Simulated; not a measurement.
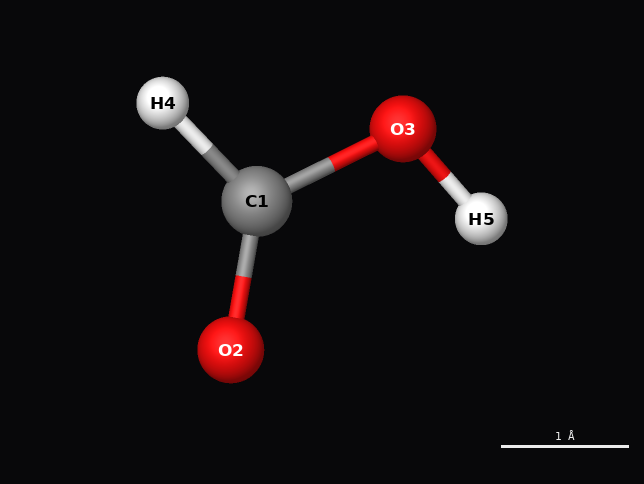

Simulated data, not a measurement (program: the program).

Atoms carry their numbers in the input. State: neutral, triplet. Geometry: a fixed input geometry, not necessarily a minimum.

> What is the geometry at C1?

C1 has 3 neighbours (O2 at 1.20, O3 at 1.33, H4 at 1.11 Å); the arrangement is trigonal planar.

> How are the neighbours of atom 3 arranged?

O3 has 2 neighbours (C1 at 1.33, H5 at 0.97 Å); the arrangement is bent.

The spin state was imposed, and no run here compares it with a lower spin, which may lie lower.
